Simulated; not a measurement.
# Molecular dynamics, with input and output: WH3BrClF3 (part 1 of 4)

WH3BrClF3, computed with RKS B3LYP-D4/def2-SVP.

It belongs to a series of runs on one base structure; here: dynamics from the highest image of the converged band. Figures and captions count atoms from 1; the log counts them from 0 in places.

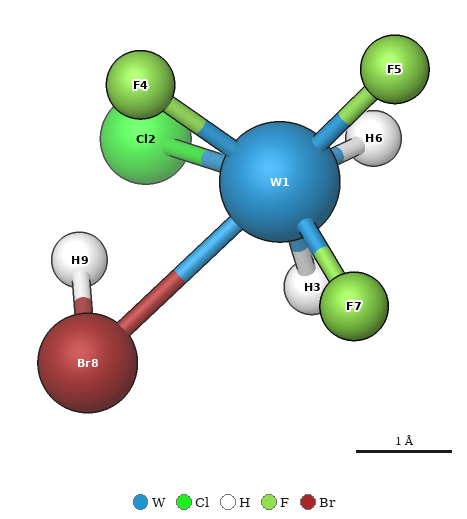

**Figure 1.** The starting structure (ball-and-stick view, seen at a tilt; atoms are numbered from 1 in the order of the input). Sticks mark near contacts. Bond lengths as drawn: Br–H 1.66 Å, Br–W 2.78 Å, Cl–W 2.60 Å, F–W 1.84 to 1.88 Å and H–W 1.67 to 1.68 Å.

### Key numbers

| quantity | value |
| --- | --- |
| outcome | finished |
| mean temperature over the second half | 278 K |
| trajectory | 200 steps, 100 fs |
| ensemble | nve |
| temperature in the input | 100.0 K |
| time step | 0.5 fs |
| potential energy (last step) | −92581.3387 eV |
| mean-field energy (last step) | −92580.8825 eV |
| largest force (length of the vector) (last step) | 1.320 eV/Å |
| hardware | 4 threads of Arm Neoverse V1, 24 GiB of memory available, shared host |
| wall time | 13 min (CPU time 51 min) |
| peak memory | 0.43 GiB |

So short a trajectory is not equilibrated.

### Input
```yaml
crystal:
  periodic: [false, false, false]
  atoms:
    - { symbol: W, position_ang: [-0.108284, 0.242463, -9.6e-05] }
    - { symbol: Cl, position_ang: [0.434541, 0.197366, 2.543561] }
    - { symbol: H, position_ang: [1.249611, -0.684115, 0.331589] }
    - { symbol: F, position_ang: [-0.964581, 1.735593, 0.735467] }
    - { symbol: F, position_ang: [-1.6947, -0.345964, -0.809387] }
    - { symbol: H, position_ang: [-0.302389, -1.296539, 0.610944] }
    - { symbol: F, position_ang: [0.620731, 0.218288, -1.694668] }
    - { symbol: Br, position_ang: [2.080253, 1.897591, 0.462698] }
    - { symbol: H, position_ang: [1.501119, 1.234515, 1.866092] }
basis:
  gaussian: { orbitals: def2-SVP }
hamiltonian:
  xc: b3lyp
  dispersion: d4
md:
  timestep: 0.5
  n_steps: 200
  ensemble: nve
  temperature: 100.0
  initial_velocities: maxwell_boltzmann
  seed: 10400
```

Run as:
```bash
dft run input.yaml --threads 4 --pin off --max-ram 5120MiB --backend cpu --events-out ev --progress --plain --runs-dir out
```

### Log
```
Engine: dft, aarch64-unknown-linux-gnu
Functional definition: B3LYP
  parameter a0 = 0.2
  parameter ax = 0.72
  parameter ac = 0.81
  exchange = (1 - a0 - ax)*slater_x + ax*b88_x + a0*exact_x
  correlation = (1 - ac)*vwn_rpa_c + ac*lyp_c
1436 factors; integrals over basis functions are off by at most 4.7e-4 eV
mean field evaluation 1: about -92573.1776 eV, gradient 6.3e1 eV
mean field evaluation 2: about -92507.0211 eV, gradient 2.1e2 eV
mean field evaluation 4: about -92580.3256 eV, gradient 1.1e1 eV
mean field evaluation 8: about -92580.6004 eV, gradient 6.0e-1 eV
mean field evaluation 16: about -92580.6014 eV, gradient 6.1e-4 eV
mean field -92580.60138643 eV, -3402.2743475657 hartree, gradient 8.1e-5 eV, S^2 0.000000; 0 other end points of the search recorded, 0 dependent functions left out
the calculation of the forces begins
reference -92580.60170152 eV, -3402.2743591450 hartree; 48, 48 occupied and 91, 91 virtual orbitals, 1436 factors
md step     0: t =     0.00 fs  T =   100.0 K  F+E_penalty+E_count = -92581.08585367 eV  E_kin = 0.090482 eV  conserved = -92580.99537167 eV  (32 SCF iters)
these checks for a lower state are left out or cut short: starts, cluster_reference, orbital_swaps, neighbouring_geometries, increment
1436 factors; integrals over basis functions are off by at most 4.7e-4 eV
mean field -92580.60088078 eV, -3402.2743289837 hartree, gradient 1.9e-5 eV, S^2 0.000000; 0 other end points of the search recorded, 0 dependent functions left out
the calculation of the forces begins
reference -92580.60119581 eV, -3402.2743405606 hartree; 48, 48 occupied and 91, 91 virtual orbitals, 1436 factors
md step     1: t =     0.50 fs  T =    99.6 K  F+E_penalty+E_count = -92581.08545482 eV  E_kin = 0.090085 eV  conserved = -92580.99536935 eV  (35 SCF iters, 7 dispersion substeps)
[... from here on the SCF iterations and repeated set-up lines of each step are left out, up to the last step ...]
md step     2: t =     1.00 fs  T =    98.3 K  F+E_penalty+E_count = -92581.08429629 eV  E_kin = 0.088933 eV  conserved = -92580.99536311 eV  (35 SCF iters, 7 dispersion substeps)
md step     3: t =     1.50 fs  T =    96.3 K  F+E_penalty+E_count = -92581.08247693 eV  E_kin = 0.087123 eV  conserved = -92580.99535394 eV  (36 SCF iters, 7 dispersion substeps)
md step     4: t =     2.00 fs  T =    93.7 K  F+E_penalty+E_count = -92581.08014261 eV  E_kin = 0.084799 eV  conserved = -92580.99534320 eV  (35 SCF iters, 7 dispersion substeps)
md step     5: t =     2.50 fs  T =    90.8 K  F+E_penalty+E_count = -92581.07746559 eV  E_kin = 0.082133 eV  conserved = -92580.99533211 eV  (37 SCF iters, 7 dispersion substeps)
md step     6: t =     3.00 fs  T =    87.6 K  F+E_penalty+E_count = -92581.07462326 eV  E_kin = 0.079301 eV  conserved = -92580.99532201 eV  (37 SCF iters, 7 dispersion substeps)
md step     7: t =     3.50 fs  T =    84.5 K  F+E_penalty+E_count = -92581.07177767 eV  E_kin = 0.076464 eV  conserved = -92580.99531392 eV  (37 SCF iters, 7 dispersion substeps)
md step     8: t =     4.00 fs  T =    81.5 K  F+E_penalty+E_count = -92581.06905907 eV  E_kin = 0.073751 eV  conserved = -92580.99530854 eV  (37 SCF iters, 7 dispersion substeps)
md step     9: t =     4.50 fs  T =    78.7 K  F+E_penalty+E_count = -92581.06655477 eV  E_kin = 0.071249 eV  conserved = -92580.99530617 eV  (37 SCF iters, 7 dispersion substeps)
md step    10: t =     5.00 fs  T =    76.3 K  F+E_penalty+E_count = -92581.06430416 eV  E_kin = 0.068997 eV  conserved = -92580.99530675 eV  (37 SCF iters, 7 dispersion substeps)
md step    11: t =     5.50 fs  T =    74.0 K  F+E_penalty+E_count = -92581.06230019 eV  E_kin = 0.066990 eV  conserved = -92580.99530974 eV  (36 SCF iters, 7 dispersion substeps)
md step    12: t =     6.00 fs  T =    72.0 K  F+E_penalty+E_count = -92581.06049730 eV  E_kin = 0.065183 eV  conserved = -92580.99531435 eV  (37 SCF iters, 7 dispersion substeps)
md step    13: t =     6.50 fs  T =    70.2 K  F+E_penalty+E_count = -92581.05882461 eV  E_kin = 0.063505 eV  conserved = -92580.99531949 eV  (37 SCF iters, 7 dispersion substeps)
md step    14: t =     7.00 fs  T =    68.4 K  F+E_penalty+E_count = -92581.05720301 eV  E_kin = 0.061879 eV  conserved = -92580.99532399 eV  (36 SCF iters, 7 dispersion substeps)
md step    15: t =     7.50 fs  T =    66.6 K  F+E_penalty+E_count = -92581.05556395 eV  E_kin = 0.060237 eV  conserved = -92580.99532667 eV  (36 SCF iters, 7 dispersion substeps)
md step    16: t =     8.00 fs  T =    64.7 K  F+E_penalty+E_count = -92581.05386742 eV  E_kin = 0.058541 eV  conserved = -92580.99532674 eV  (36 SCF iters, 7 dispersion substeps)
md step    17: t =     8.50 fs  T =    62.8 K  F+E_penalty+E_count = -92581.05211542 eV  E_kin = 0.056792 eV  conserved = -92580.99532372 eV  (33 SCF iters, 7 dispersion substeps)
md step    18: t =     9.00 fs  T =    60.8 K  F+E_penalty+E_count = -92581.05035883 eV  E_kin = 0.055041 eV  conserved = -92580.99531764 eV  (35 SCF iters, 7 dispersion substeps)
md step    19: t =     9.50 fs  T =    59.0 K  F+E_penalty+E_count = -92581.04869531 eV  E_kin = 0.053386 eV  conserved = -92580.99530946 eV  (35 SCF iters, 7 dispersion substeps)
md step    20: t =    10.00 fs  T =    57.4 K  F+E_penalty+E_count = -92581.04725646 eV  E_kin = 0.051956 eV  conserved = -92580.99530033 eV  (36 SCF iters, 7 dispersion substeps)
md step    21: t =    10.50 fs  T =    56.2 K  F+E_penalty+E_count = -92581.04618744 eV  E_kin = 0.050895 eV  conserved = -92580.99529196 eV  (37 SCF iters, 7 dispersion substeps)
md step    22: t =    11.00 fs  T =    55.6 K  F+E_penalty+E_count = -92581.04562060 eV  E_kin = 0.050335 eV  conserved = -92580.99528604 eV  (37 SCF iters, 7 dispersion substeps)
md step    23: t =    11.50 fs  T =    55.7 K  F+E_penalty+E_count = -92581.04564905 eV  E_kin = 0.050365 eV  conserved = -92580.99528415 eV  (37 SCF iters, 7 dispersion substeps)
md step    24: t =    12.00 fs  T =    56.4 K  F+E_penalty+E_count = -92581.04630470 eV  E_kin = 0.051018 eV  conserved = -92580.99528658 eV  (28 SCF iters, 7 dispersion substeps)
md step    25: t =    12.50 fs  T =    57.8 K  F+E_penalty+E_count = -92581.04754817 eV  E_kin = 0.052255 eV  conserved = -92580.99529346 eV  (37 SCF iters, 7 dispersion substeps)
md step    26: t =    13.00 fs  T =    59.6 K  F+E_penalty+E_count = -92581.04926962 eV  E_kin = 0.053966 eV  conserved = -92580.99530386 eV  (38 SCF iters, 7 dispersion substeps)
md step    27: t =    13.50 fs  T =    61.9 K  F+E_penalty+E_count = -92581.05130343 eV  E_kin = 0.055987 eV  conserved = -92580.99531638 eV  (36 SCF iters, 7 dispersion substeps)
md step    28: t =    14.00 fs  T =    64.2 K  F+E_penalty+E_count = -92581.05345172 eV  E_kin = 0.058123 eV  conserved = -92580.99532894 eV  (36 SCF iters, 7 dispersion substeps)
md step    29: t =    14.50 fs  T =    66.5 K  F+E_penalty+E_count = -92581.05551401 eV  E_kin = 0.060174 eV  conserved = -92580.99533984 eV  (36 SCF iters, 7 dispersion substeps)
md step    30: t =    15.00 fs  T =    68.5 K  F+E_penalty+E_count = -92581.05731488 eV  E_kin = 0.061967 eV  conserved = -92580.99534771 eV  (37 SCF iters, 7 dispersion substeps)
md step    31: t =    15.50 fs  T =    70.0 K  F+E_penalty+E_count = -92581.05872634 eV  E_kin = 0.063375 eV  conserved = -92580.99535171 eV  (37 SCF iters, 7 dispersion substeps)
md step    32: t =    16.00 fs  T =    71.1 K  F+E_penalty+E_count = -92581.05968122 eV  E_kin = 0.064330 eV  conserved = -92580.99535170 eV  (37 SCF iters, 7 dispersion substeps)
md step    33: t =    16.50 fs  T =    71.6 K  F+E_penalty+E_count = -92581.06017610 eV  E_kin = 0.064828 eV  conserved = -92580.99534801 eV  (37 SCF iters, 7 dispersion substeps)
md step    34: t =    17.00 fs  T =    71.8 K  F+E_penalty+E_count = -92581.06026527 eV  E_kin = 0.064924 eV  conserved = -92580.99534158 eV  (37 SCF iters, 7 dispersion substeps)
md step    35: t =    17.50 fs  T =    71.5 K  F+E_penalty+E_count = -92581.06004695 eV  E_kin = 0.064713 eV  conserved = -92580.99533366 eV  (37 SCF iters, 7 dispersion substeps)
md step    36: t =    18.00 fs  T =    71.1 K  F+E_penalty+E_count = -92581.05964489 eV  E_kin = 0.064319 eV  conserved = -92580.99532539 eV  (33 SCF iters, 7 dispersion substeps)
md step    37: t =    18.50 fs  T =    70.6 K  F+E_penalty+E_count = -92581.05918897 eV  E_kin = 0.063871 eV  conserved = -92580.99531792 eV  (38 SCF iters, 7 dispersion substeps)
md step    38: t =    19.00 fs  T =    70.2 K  F+E_penalty+E_count = -92581.05879598 eV  E_kin = 0.063484 eV  conserved = -92580.99531165 eV  (38 SCF iters, 7 dispersion substeps)
md step    39: t =    19.50 fs  T =    69.9 K  F+E_penalty+E_count = -92581.05855641 eV  E_kin = 0.063248 eV  conserved = -92580.99530841 eV  (38 SCF iters, 7 dispersion substeps)
md step    40: t =    20.00 fs  T =    69.9 K  F+E_penalty+E_count = -92581.05852026 eV  E_kin = 0.063212 eV  conserved = -92580.99530793 eV  (37 SCF iters, 7 dispersion substeps)
md step    41: t =    20.50 fs  T =    70.1 K  F+E_penalty+E_count = -92581.05869434 eV  E_kin = 0.063384 eV  conserved = -92580.99531015 eV  (37 SCF iters, 7 dispersion substeps)
md step    42: t =    21.00 fs  T =    70.4 K  F+E_penalty+E_count = -92581.05904262 eV  E_kin = 0.063728 eV  conserved = -92580.99531478 eV  (37 SCF iters, 7 dispersion substeps)
md step    43: t =    21.50 fs  T =    70.9 K  F+E_penalty+E_count = -92581.05949240 eV  E_kin = 0.064172 eV  conserved = -92580.99532087 eV  (37 SCF iters, 7 dispersion substeps)
md step    44: t =    22.00 fs  T =    71.4 K  F+E_penalty+E_count = -92581.05994672 eV  E_kin = 0.064619 eV  conserved = -92580.99532753 eV  (37 SCF iters, 7 dispersion substeps)
md step    45: t =    22.50 fs  T =    71.8 K  F+E_penalty+E_count = -92581.06029950 eV  E_kin = 0.064966 eV  conserved = -92580.99533374 eV  (36 SCF iters, 7 dispersion substeps)
md step    46: t =    23.00 fs  T =    72.0 K  F+E_penalty+E_count = -92581.06045311 eV  E_kin = 0.065115 eV  conserved = -92580.99533855 eV  (36 SCF iters, 7 dispersion substeps)
md step    47: t =    23.50 fs  T =    71.8 K  F+E_penalty+E_count = -92581.06033449 eV  E_kin = 0.064994 eV  conserved = -92580.99534062 eV  (36 SCF iters, 7 dispersion substeps)
md step    48: t =    24.00 fs  T =    71.4 K  F+E_penalty+E_count = -92581.05991032 eV  E_kin = 0.064570 eV  conserved = -92580.99534000 eV  (36 SCF iters, 7 dispersion substeps)
md step    49: t =    24.50 fs  T =    70.6 K  F+E_penalty+E_count = -92581.05919258 eV  E_kin = 0.063856 eV  conserved = -92580.99533652 eV  (36 SCF iters, 7 dispersion substeps)
md step    50: t =    25.00 fs  T =    69.5 K  F+E_penalty+E_count = -92581.05823904 eV  E_kin = 0.062908 eV  conserved = -92580.99533079 eV  (36 SCF iters, 7 dispersion substeps)
md step    51: t =    25.50 fs  T =    68.3 K  F+E_penalty+E_count = -92581.05714338 eV  E_kin = 0.061819 eV  conserved = -92580.99532390 eV  (36 SCF iters, 7 dispersion substeps)
md step    52: t =    26.00 fs  T =    67.1 K  F+E_penalty+E_count = -92581.05601832 eV  E_kin = 0.060701 eV  conserved = -92580.99531758 eV  (37 SCF iters, 7 dispersion substeps)
md step    53: t =    26.50 fs  T =    65.9 K  F+E_penalty+E_count = -92581.05497227 eV  E_kin = 0.059660 eV  conserved = -92580.99531266 eV  (37 SCF iters, 7 dispersion substeps)
md step    54: t =    27.00 fs  T =    65.0 K  F+E_penalty+E_count = -92581.05408876 eV  E_kin = 0.058778 eV  conserved = -92580.99531040 eV  (33 SCF iters, 7 dispersion substeps)
md step    55: t =    27.50 fs  T =    64.2 K  F+E_penalty+E_count = -92581.05340846 eV  E_kin = 0.058097 eV  conserved = -92580.99531139 eV  (37 SCF iters, 7 dispersion substeps)
md step    56: t =    28.00 fs  T =    63.7 K  F+E_penalty+E_count = -92581.05292142 eV  E_kin = 0.057606 eV  conserved = -92580.99531535 eV  (37 SCF iters, 7 dispersion substeps)
md step    57: t =    28.50 fs  T =    63.3 K  F+E_penalty+E_count = -92581.05257109 eV  E_kin = 0.057250 eV  conserved = -92580.99532130 eV  (37 SCF iters, 7 dispersion substeps)
md step    58: t =    29.00 fs  T =    62.9 K  F+E_penalty+E_count = -92581.05226946 eV  E_kin = 0.056942 eV  conserved = -92580.99532775 eV  (37 SCF iters, 7 dispersion substeps)
md step    59: t =    29.50 fs  T =    62.5 K  F+E_penalty+E_count = -92581.05191992 eV  E_kin = 0.056587 eV  conserved = -92580.99533307 eV  (38 SCF iters, 7 dispersion substeps)
md step    60: t =    30.00 fs  T =    62.0 K  F+E_penalty+E_count = -92581.05144239 eV  E_kin = 0.056107 eV  conserved = -92580.99533588 eV  (38 SCF iters, 7 dispersion substeps)
md step    61: t =    30.50 fs  T =    61.3 K  F+E_penalty+E_count = -92581.05079495 eV  E_kin = 0.055460 eV  conserved = -92580.99533534 eV  (38 SCF iters, 7 dispersion substeps)
md step    62: t =    31.00 fs  T =    60.4 K  F+E_penalty+E_count = -92581.04998707 eV  E_kin = 0.054656 eV  conserved = -92580.99533132 eV  (38 SCF iters, 7 dispersion substeps)
md step    63: t =    31.50 fs  T =    59.4 K  F+E_penalty+E_count = -92581.04908189 eV  E_kin = 0.053757 eV  conserved = -92580.99532441 eV  (38 SCF iters, 7 dispersion substeps)
md step    64: t =    32.00 fs  T =    58.4 K  F+E_penalty+E_count = -92581.04818769 eV  E_kin = 0.052872 eV  conserved = -92580.99531570 eV  (38 SCF iters, 7 dispersion substeps)
md step    65: t =    32.50 fs  T =    57.6 K  F+E_penalty+E_count = -92581.04744093 eV  E_kin = 0.052134 eV  conserved = -92580.99530659 eV  (38 SCF iters, 7 dispersion substeps)
md step    66: t =    33.00 fs  T =    57.1 K  F+E_penalty+E_count = -92581.04698474 eV  E_kin = 0.051686 eV  conserved = -92580.99529846 eV  (38 SCF iters, 7 dispersion substeps)
md step    67: t =    33.50 fs  T =    57.1 K  F+E_penalty+E_count = -92581.04694717 eV  E_kin = 0.051655 eV  conserved = -92580.99529242 eV  (38 SCF iters, 7 dispersion substeps)
md step    68: t =    34.00 fs  T =    57.6 K  F+E_penalty+E_count = -92581.04742304 eV  E_kin = 0.052134 eV  conserved = -92580.99528934 eV  (37 SCF iters, 7 dispersion substeps)
md step    69: t =    34.50 fs  T =    58.8 K  F+E_penalty+E_count = -92581.04846112 eV  E_kin = 0.053172 eV  conserved = -92580.99528950 eV  (38 SCF iters, 7 dispersion substeps)
md step    70: t =    35.00 fs  T =    60.5 K  F+E_penalty+E_count = -92581.05005854 eV  E_kin = 0.054766 eV  conserved = -92580.99529285 eV  (38 SCF iters, 7 dispersion substeps)
md step    71: t =    35.50 fs  T =    62.8 K  F+E_penalty+E_count = -92581.05216157 eV  E_kin = 0.056863 eV  conserved = -92580.99529896 eV  (38 SCF iters, 7 dispersion substeps)
md step    72: t =    36.00 fs  T =    65.6 K  F+E_penalty+E_count = -92581.05467205 eV  E_kin = 0.059365 eV  conserved = -92580.99530714 eV  (33 SCF iters, 7 dispersion substeps)
md step    73: t =    36.50 fs  T =    68.7 K  F+E_penalty+E_count = -92581.05745837 eV  E_kin = 0.062142 eV  conserved = -92580.99531659 eV  (38 SCF iters, 7 dispersion substeps)
md step    74: t =    37.00 fs  T =    71.9 K  F+E_penalty+E_count = -92581.06036941 eV  E_kin = 0.065043 eV  conserved = -92580.99532625 eV  (38 SCF iters, 7 dispersion substeps)
md step    75: t =    37.50 fs  T =    75.1 K  F+E_penalty+E_count = -92581.06325111 eV  E_kin = 0.067916 eV  conserved = -92580.99533496 eV  (37 SCF iters, 7 dispersion substeps)
md step    76: t =    38.00 fs  T =    78.1 K  F+E_penalty+E_count = -92581.06596410 eV  E_kin = 0.070622 eV  conserved = -92580.99534170 eV  (37 SCF iters, 7 dispersion substeps)
md step    77: t =    38.50 fs  T =    80.7 K  F+E_penalty+E_count = -92581.06840084 eV  E_kin = 0.073055 eV  conserved = -92580.99534555 eV  (37 SCF iters, 7 dispersion substeps)
md step    78: t =    39.00 fs  T =    83.1 K  F+E_penalty+E_count = -92581.07050081 eV  E_kin = 0.075155 eV  conserved = -92580.99534579 eV  (37 SCF iters, 7 dispersion substeps)
md step    79: t =    39.50 fs  T =    85.0 K  F+E_penalty+E_count = -92581.07226154 eV  E_kin = 0.076919 eV  conserved = -92580.99534212 eV  (37 SCF iters, 7 dispersion substeps)
md step    80: t =    40.00 fs  T =    86.7 K  F+E_penalty+E_count = -92581.07374292 eV  E_kin = 0.078408 eV  conserved = -92580.99533483 eV  (36 SCF iters, 7 dispersion substeps)
md step    81: t =    40.50 fs  T =    88.1 K  F+E_penalty+E_count = -92581.07506262 eV  E_kin = 0.079738 eV  conserved = -92580.99532473 eV  (36 SCF iters, 7 dispersion substeps)
md step    82: t =    41.00 fs  T =    89.6 K  F+E_penalty+E_count = -92581.07638231 eV  E_kin = 0.081069 eV  conserved = -92580.99531325 eV  (37 SCF iters, 7 dispersion substeps)
md step    83: t =    41.50 fs  T =    91.3 K  F+E_penalty+E_count = -92581.07788467 eV  E_kin = 0.082582 eV  conserved = -92580.99530223 eV  (36 SCF iters, 7 dispersion substeps)
md step    84: t =    42.00 fs  T =    93.3 K  F+E_penalty+E_count = -92581.07974472 eV  E_kin = 0.084451 eV  conserved = -92580.99529355 eV  (38 SCF iters, 7 dispersion substeps)
md step    85: t =    42.50 fs  T =    95.9 K  F+E_penalty+E_count = -92581.08209986 eV  E_kin = 0.086811 eV  conserved = -92580.99528884 eV  (38 SCF iters, 7 dispersion substeps)
md step    86: t =    43.00 fs  T =    99.2 K  F+E_penalty+E_count = -92581.08502446 eV  E_kin = 0.089735 eV  conserved = -92580.99528909 eV  (38 SCF iters, 7 dispersion substeps)
md step    87: t =    43.50 fs  T =   103.0 K  F+E_penalty+E_count = -92581.08851406 eV  E_kin = 0.093220 eV  conserved = -92580.99529440 eV  (38 SCF iters, 7 dispersion substeps)
md step    88: t =    44.00 fs  T =   107.4 K  F+E_penalty+E_count = -92581.09248357 eV  E_kin = 0.097179 eV  conserved = -92580.99530451 eV  (38 SCF iters, 7 dispersion substeps)
md step    89: t =    44.50 fs  T =   112.1 K  F+E_penalty+E_count = -92581.09677681 eV  E_kin = 0.101459 eV  conserved = -92580.99531732 eV  (37 SCF iters, 7 dispersion substeps)
md step    90: t =    45.00 fs  T =   117.0 K  F+E_penalty+E_count = -92581.10119139 eV  E_kin = 0.105860 eV  conserved = -92580.99533124 eV  (33 SCF iters, 7 dispersion substeps)
md step    91: t =    45.50 fs  T =   121.8 K  F+E_penalty+E_count = -92581.10550677 eV  E_kin = 0.110162 eV  conserved = -92580.99534436 eV  (36 SCF iters, 7 dispersion substeps)
md step    92: t =    46.00 fs  T =   126.2 K  F+E_penalty+E_count = -92581.10951502 eV  E_kin = 0.114160 eV  conserved = -92580.99535504 eV  (36 SCF iters, 7 dispersion substeps)
md step    93: t =    46.50 fs  T =   130.1 K  F+E_penalty+E_count = -92581.11304693 eV  E_kin = 0.117685 eV  conserved = -92580.99536218 eV  (35 SCF iters, 7 dispersion substeps)
md step    94: t =    47.00 fs  T =   133.3 K  F+E_penalty+E_count = -92581.11599030 eV  E_kin = 0.120625 eV  conserved = -92580.99536522 eV  (35 SCF iters, 7 dispersion substeps)
md step    95: t =    47.50 fs  T =   135.9 K  F+E_penalty+E_count = -92581.11829894 eV  E_kin = 0.122935 eV  conserved = -92580.99536418 eV  (35 SCF iters, 7 dispersion substeps)
md step    96: t =    48.00 fs  T =   137.7 K  F+E_penalty+E_count = -92581.11999274 eV  E_kin = 0.124633 eV  conserved = -92580.99535954 eV  (36 SCF iters, 7 dispersion substeps)
```
